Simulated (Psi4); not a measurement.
## GeO: single-point calculation

- system: GeO, SMILES [O]=[Ge]
- method: SOS-MP2/def2-TZVP, RHF (Psi4 1.11)

The geometry comes from this level: GFN2-xTB.

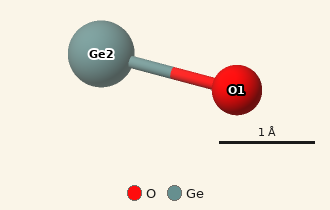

The input geometry (ball-and-stick view, seen at a tilt; atoms are numbered from 1 in the order of the input). Sticks mark near contacts. Bond lengths as drawn: Ge–O 1.58 Å.

The input (input.dat)
```
memory 1.6 GB

molecule mol {
  O      0.000000     0.000000     0.000000
  Ge     0.000000     0.000000     1.576490
}

set {
  scf_type disk_df
  freeze_core true
  mp2_type df
  guess gwh
  maxiter 80
}

energy_value = energy('sos-mp2/def2-TZVP')
```

Machine: 1 thread of INTEL XEON PLATINUM @ 2.30GHz (Emerald Rapids), 24 GiB of memory available, shared host.

Run as:
```bash
psi4 input.dat output.dat -n 1
```

What the program printed
```
Psi4 1.11 release

   => Loading Basis Set <=

    Name: DEF2-TZVP
    Role: ORBITAL
    Keyword: BASIS

         ---------------------------------------------------------
                                   SCF
                              RHF Reference
                        1 Threads,   1525 MiB Core
         ---------------------------------------------------------

  ==> Geometry <==

    Molecular point group: c2v
    Full point group: C_inf_v

    Geometry (in Angstrom), charge = 0, multiplicity = 1:

       Center              X                  Y                   Z               Mass
    ------------   -----------------  -----------------  -----------------  -----------------
         O            0.000000000000     0.000000000000    -1.296052735868    15.994914619570
         GE           0.000000000000     0.000000000000     0.280437264132    73.921177761000

  Running in c2v symmetry.

  Rotational constants: A = ************  B =      0.51582  C =      0.51582 [cm^-1]
  Rotational constants: A = ************  B =  15463.98357  C =  15463.98357 [MHz]
  Nuclear repulsion =   85.931002373323025

  Charge       = 0
  Multiplicity = 1
  Electrons    = 40
  Nalpha       = 20
  Nbeta        = 20

  ==> Algorithm <==

  SCF Algorithm Type is DISK_DF.
  DIIS enabled.
  MOM disabled.
  Fractional occupation disabled.
  Guess Type is GWH.
  Energy threshold   = 1.00e-08
  Density threshold  = 1.00e-08
  Integral threshold = 1.00e-12

  ==> Primary Basis <==

  Basis Set: DEF2-TZVP
    Blend: DEF2-TZVP
    Number of shells: 27
    Number of basis functions: 79
    Number of Cartesian functions: 91
    Spherical Harmonics?: true
    Max angular momentum: 3

   => Loading Basis Set <=

    Name: (DEF2-TZVP AUX)
    Role: JKFIT
    Keyword: DF_BASIS_SCF

  ==> Integral Setup <==

  ==> DiskDFJK: Density-Fitted J/K Matrices <==

    J tasked:                  Yes
    K tasked:                  Yes
    wK tasked:                  No
    Integrals threads:           1
    Memory [MiB]:             1144
    Algorithm:                Core
    Integral Cache:           NONE
    Schwarz Cutoff:          1E-12
    Fitting Condition:       1E-10

   => Auxiliary Basis Set <=

  Basis Set: (DEF2-TZVP AUX)
    Blend: DEF2-UNIVERSAL-JKFIT
    Number of shells: 85
    Number of basis functions: 343
    Number of Cartesian functions: 464
    Spherical Harmonics?: true
    Max angular momentum: 5

  Minimum eigenvalue in the overlap matrix is 4.8477420207E-03.
  Reciprocal condition number of the overlap matrix is 1.1365494751E-03.
    Using symmetric orthogonalization.

  ==> Pre-Iterations <==

  SCF Guess: Generalized Wolfsberg-Helmholtz applied to core Hamiltonian.

   -------------------------------------------------------
    Irrep   Nso     Nmo     Nalpha   Nbeta   Ndocc  Nsocc
   -------------------------------------------------------
     A1        35      35      10      10      10       0
     A2         8       8       2       2       2       0
     B1        18      18       4       4       4       0
     B2        18      18       4       4       4       0
   -------------------------------------------------------
    Total      79      79      20      20      20       0
   -------------------------------------------------------

  ==> Iterations <==

                           Total Energy        Delta E     RMS |[F,P]|

    Occupation by irrep:
             A1    A2    B1    B2
    DOCC [    11,    1,    4,    4 ]
    NA   [    11,    1,    4,    4 ]
    NB   [    11,    1,    4,    4 ]

   @DF-RHF iter   1: -2129.42700894011159   -2.12943e+03   6.38172e-01 ADIIS
   @DF-RHF iter   2: -2149.36420610093001   -1.99372e+01   5.13291e-02 DIIS/ADIIS
   @DF-RHF iter   3: -2149.91413108055622   -5.49925e-01   3.46167e-02 DIIS/ADIIS
   @DF-RHF iter   4: -2150.22519069835971   -3.11060e-01   7.27147e-03 DIIS/ADIIS
   @DF-RHF iter   5: -2150.24974617241969   -2.45555e-02   1.98503e-03 DIIS/ADIIS
   @DF-RHF iter   6: -2150.25259543772063   -2.84927e-03   3.60879e-04 DIIS/ADIIS
   @DF-RHF iter   7: -2150.25269047015581   -9.50324e-05   5.89652e-05 DIIS
   @DF-RHF iter   8: -2150.25270024329620   -9.77314e-06   2.59594e-05 DIIS
   @DF-RHF iter   9: -2150.25270221675783   -1.97346e-06   4.24704e-06 DIIS
   @DF-RHF iter  10: -2150.25270229412536   -7.73675e-08   9.19600e-07 DIIS
   @DF-RHF iter  11: -2150.25270229616990   -2.04454e-09   8.60373e-08 DIIS
   @DF-RHF iter  12: -2150.25270229618718   -1.72804e-11   1.80937e-08 DIIS
   @DF-RHF iter  13: -2150.25270229618445    2.72848e-12   2.59118e-09 DIIS
  Energy and wave function converged.

  ==> Post-Iterations <==

    Orbital Energies [Eh]
    ---------------------

    Doubly Occupied:

       1A1  -405.254614     2A1   -52.163076     1B2   -46.250385
       1B1   -46.250385     3A1   -46.247037     4A1   -20.526634
       5A1    -7.210063     2B1    -5.184848     2B2    -5.184848
       6A1    -5.177465     7A1    -1.663863     8A1    -1.661410
       1A2    -1.661410     3B2    -1.652922     3B1    -1.652922
       9A1    -1.234357    10A1    -0.610300     4B1    -0.457127
       4B2    -0.457127    11A1    -0.424069

    Virtual:

       5B1     0.040731     5B2     0.040731    12A1     0.155615
      13A1     0.303015     2A2     0.303015    14A1     0.352945
      15A1     0.390302     6B1     0.394701     6B2     0.394701
       7B1     0.459937     7B2     0.459937    16A1     0.642207
      17A1     0.676674     8B2     0.737394     8B1     0.737394
      18A1     1.033481    19A1     1.056389     3A2     1.056389
       9B1     1.106010     9B2     1.106010     4A2     1.192800
      20A1     1.192800    10B1     1.216533    10B2     1.216533
      21A1     1.259923    11B1     1.379722    11B2     1.379722
      22A1     1.728542    23A1     1.942134     5A2     1.942134
      24A1     2.291193    12B1     2.384097    12B2     2.384097
      25A1     2.920005     6A2     2.920005    13B1     2.937634
      13B2     2.937634    26A1     2.964786    14B1     3.210722
      14B2     3.210722    27A1     3.396700    28A1     4.059050
      15B1     4.223331    15B2     4.223331    29A1     4.447685
      16B2     5.623211    16B1     5.623211    30A1     5.664965
       7A2     5.664965    17B1     5.745022    17B2     5.745022
      31A1     5.945828    32A1     6.244921    33A1     6.834039
       8A2     6.834039    18B2     7.164608    18B1     7.164608
      34A1     7.415523    35A1    45.132778

    Final Occupation by Irrep:
             A1    A2    B1    B2
    DOCC [    11,    1,    4,    4 ]
    NA   [    11,    1,    4,    4 ]
    NB   [    11,    1,    4,    4 ]

  @DF-RHF Final Energy: -2150.25270229618445

   => Energetics <=

    Nuclear Repulsion Energy =             85.9310023733230253
    One-Electron Energy =               -3170.5176834884514392
    Two-Electron Energy =                 934.3339788189441606
    Total Energy =                      -2150.2527022961844523

Computation Completed

Properties will be evaluated at   0.000000,   0.000000,   0.000000 [a0]

Properties computed using the SCF density matrix

 Multipole Moments:

 ------------------------------------------------------------------------------------
     Multipole            Electronic (a.u.)      Nuclear  (a.u.)        Total (a.u.)
 ------------------------------------------------------------------------------------

 L = 1.  Multiply by 2.5417464519 to convert [e a0] to [Debye]
 Dipole X            :          0.0000000            0.0000000            0.0000000
 Dipole Y            :          0.0000000            0.0000000            0.0000000
 Dipole Z            :          4.1631412           -2.6350897            1.5280514
 Magnitude           :                                                    1.5280514

 ------------------------------------------------------------------------------------

	total time  =          1 seconds =       0.02 minutes
 MINTS: Wrapper to libmints.

   Calculation information:
      Number of threads:                 1
      Number of atoms:                   2
      Number of AO shells:              27
      Number of SO shells:              27
      Number of primitives:             58
      Number of atomic orbitals:        91
      Number of basis functions:        79

      Number of irreps:                  4
      Integral cutoff                 1.00e-12
      Number of functions per irrep: [  35    8   18   18 ]

 OEINTS: Overlap, kinetic, potential, dipole, and quadrupole integrals
         stored in file 35.

      Computing two-electron integrals...done
      Computed 976885 non-zero two-electron integrals.
        Stored in file 33.

  Module OCC Options:
  ----------------------------------------------------------------------------
  ACTIVE                        => (empty)
  BASIS_RELATIVISTIC            => (empty)
  BENCH                         => (empty)
  CACHELEVEL                    => (empty)
  CCL_ENERGY                    => (empty)
  CC_MAXITER                    => (empty)
  CC_TYPE                       => (empty)
  CEPA_OS_SCALE                 => (empty)
  CEPA_SOS_SCALE                => (empty)
  CEPA_SS_SCALE                 => (empty)
  CEPA_TYPE                     => (empty)
  CI_TYPE                       => (empty)
  CUBEPROP_BASIS_FUNCTIONS      => (empty)
  CUBEPROP_FILEPATH             => (empty)
  CUBEPROP_ISOCONTOUR_THRESHOLD => (empty)
  CUBEPROP_ORBITALS             => (empty)
  CUBEPROP_TASKS                => (empty)
  CUBIC_BASIS_TOLERANCE         => (empty)
  CUBIC_BLOCK_MAX_POINTS        => (empty)
  CUBIC_GRID_OVERAGE            => (empty)
  CUBIC_GRID_SPACING            => (empty)
  CUTOFF                        => (empty)
  DDX                           => (empty)
  DEBUG                         => (empty)
  DERTYPE                       => (empty)
  DF_BASIS_CC                   => (empty)
  DIE_IF_NOT_CONVERGED          => (empty)
  DIIS_MAX_VECS                 => (empty)
  DIIS_MIN_VECS                 => (empty)
  DKH_ORDER                     => (empty)
  DOCC                          => (empty)
  DO_DIIS                       => (empty)
  DO_LEVEL_SHIFT                => (empty)
  DO_SCS                        => (empty)
  DO_SOS                        => (empty)
  E3_SCALE                      => (empty)
  EA_POLES                      => (empty)
  EKT_EA                        => (empty)
  EKT_IP                        => (empty)
  EP_EA_POLES                   => (empty)
  EP_IP_POLES                   => (empty)
  EP_MAXITER                    => (empty)
  EXTERNAL_POTENTIAL_SYMMETRY   => (empty)
  E_CONVERGENCE                 => 1e-06           !
  FREEZE_CORE                   => TRUE            !
  FREEZE_CORE_POLICY            => (empty)
  FROZEN_DOCC                   => (empty)
  FROZEN_UOCC                   => (empty)
  INTEGRAL_PACKAGE              => (empty)
  IP_POLES                      => (empty)
  LEVEL_SHIFT                   => (empty)
  LITERAL_CFOUR                 => (empty)
  LS_THC_BASIS_TOLERANCE        => (empty)
  LS_THC_DF                     => (empty)
  LS_THC_PRUNING_SCHEME         => (empty)
  LS_THC_RADIAL_POINTS          => (empty)
  LS_THC_SPHERICAL_POINTS       => (empty)
  LS_THC_S_EPSILON              => (empty)
  LS_THC_WEIGHTS_TOLERANCE      => (empty)
  MAT_NUM_COLUMN_PRINT          => (empty)
  MAX_MOGRAD_CONVERGENCE        => (empty)
  MAX_RADIAL_MOMENT             => (empty)
  MBIS_D_CONVERGENCE            => (empty)
  MBIS_MAXITER                  => (empty)
  MBIS_PRUNING_SCHEME           => (empty)
  MBIS_RADIAL_POINTS            => (empty)
  MBIS_SPHERICAL_POINTS         => (empty)
  MOGRAD_DAMPING                => (empty)
  MOLDEN_WITH_VIRTUAL           => (empty)
  MO_MAXITER                    => (empty)
  MO_READ                       => (empty)
  MO_STEP_MAX                   => (empty)
  MO_WRITE                      => (empty)
  MP2_OS_SCALE                  => (empty)
  MP2_SOS_SCALE                 => (empty)
  MP2_SOS_SCALE2                => (empty)
  MP2_SS_SCALE                  => (empty)
  MP2_TYPE                      => DF              !
  MP_TYPE                       => (empty)
  NAT_ORBS                      => (empty)
  NUM_FROZEN_DOCC               => (empty)
  NUM_FROZEN_UOCC               => (empty)
  NUM_GPUS                      => (empty)
  OCC_ORBS_PRINT                => (empty)
  OEPROP                        => (empty)
  OPT_METHOD                    => (empty)
  ORBITAL_OPTIMIZER_PACKAGE     => (empty)
  ORB_OPT                       => FALSE           !
  ORB_RESP_SOLVER               => (empty)
  ORTH_TYPE                     => (empty)
  OS_SCALE                      => (empty)
  PARENT_SYMMETRY               => (empty)
  PCG_BETA_TYPE                 => (empty)
  PCG_CONVERGENCE               => (empty)
  PCG_MAXITER                   => (empty)
  PCM                           => (empty)
  PE                            => (empty)
  PRINT                         => (empty)
  PRINT_NOONS                   => (empty)
  PROPERTIES                    => (empty)
  PROPERTIES_ORIGIN             => (empty)
  PUREAM                        => (empty)
  QC_MODULE                     => (empty)
  RAS1                          => (empty)
  RAS2                          => (empty)
  RAS3                          => (empty)
  RAS4                          => (empty)
  RELATIVISTIC                  => (empty)
  RELAXED                       => (empty)
  REMP_A                        => (empty)
  RESTRICTED_DOCC               => (empty)
  RESTRICTED_UOCC               => (empty)
  RMS_MOGRAD_CONVERGENCE        => (empty)
  R_CONVERGENCE                 => (empty)
  SCF_TYPE                      => DISK_DF         !
  SCREENING                     => (empty)
  SCS_TYPE                      => (empty)
  SOCC                          => (empty)
  SOS_TYPE                      => (empty)
  SPIN_SCALE_TYPE               => SOS             !
  SS_SCALE                      => (empty)
  SYMMETRIZE                    => (empty)
  TPDM_ABCD_TYPE                => (empty)
  WFN                           => (empty)
  WFN_TYPE                      => OMP2            !
  WRITER_FILE_LABEL             => (empty)
  ZORA_BASIS_TOLERANCE          => (empty)
  ZORA_NR_DEBUG                 => (empty)
  ZORA_PRUNING_SCHEME           => (empty)
  ZORA_RADIAL_POINTS            => (empty)
  ZORA_SPHERICAL_POINTS         => (empty)

 ==============================================================================
 ==============================================================================
 ==============================================================================

                             MP2

 ==============================================================================
 ==============================================================================
 ==============================================================================

	MO spaces per irreps...

	IRREP   FC    OCC   VIR  FV
	==============================
	  A1     6     5    24    0
	  A2     0     1     7    0
	  B1     2     2    14    0
	  B2     2     2    14    0
	==============================

	Memory is   1600 MB
	Cost of iabc is      8 MB
	Cost of abcd is     16 MB
	Switching to the incore algorithm for iabc..
	Switching to the incore algorithm for abcd..

	Computing MP2 energy using SCF MOs (Canonical MP2)...
	==============================================================================
	Nuclear Repulsion Energy (a.u.)    :    85.93100237332303
	SCF Energy (a.u.)                  : -2150.25270229618445
	REF Energy (a.u.)                  : -2150.25270229618445
	Alpha-Alpha Contribution (a.u.)    :    -0.06860868268838
	Alpha-Beta Contribution (a.u.)     :    -0.33513192041198
	Beta-Beta Contribution (a.u.)      :    -0.06860868268838
	Scaled_SS Correlation Energy (a.u.):    -0.04573912179226
	Scaled_OS Correlation Energy (a.u.):    -0.40215830449438
	SCS-MP2 Total Energy (a.u.)        : -2150.70059972247100
	SOS-MP2 Total Energy (a.u.)        : -2150.65486060067860
	SCSN-MP2 Total Energy (a.u.)       : -2150.49420485924793
	SCS-MP2-VDW Total Energy (a.u.)    : -2150.75027983700011
	SOS-PI-MP2 Total Energy (a.u.)     : -2150.72188698476111
	MP2 Correlation Energy (a.u.)      :    -0.47234928578875
	MP2 Total Energy (a.u.)            : -2150.72505158197328
	==============================================================================

	total time  =          0 seconds =       0.00 minutes

    Psi4 run time: 0:00:01.13
```

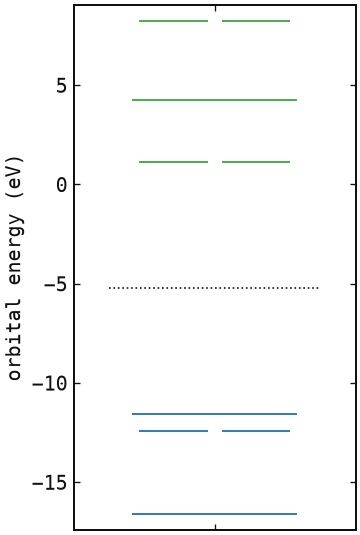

Orbital energies near the frontier (SCF reference); the dotted line parts filled from empty levels, and levels within 0.02 eV of each other stand side by side. Highest filled −11.54 eV, lowest empty 1.11 eV, 12.65 eV apart.

Results in brief

```tsv
quantity	value
outcome	converged
total energy	−2150.654861 hartree
SCF energy	−2150.252702 hartree
MP2 energy	−2150.725052 hartree
correlation energy	−0.402158 hartree
basis functions	79
HOMO of the SCF reference	−11.54 eV
LUMO of the SCF reference	1.11 eV
wall time	1.9 s
peak memory	0.23 GiB
```

Notes

Settings chosen away from the usual ones: guess set to gwh.
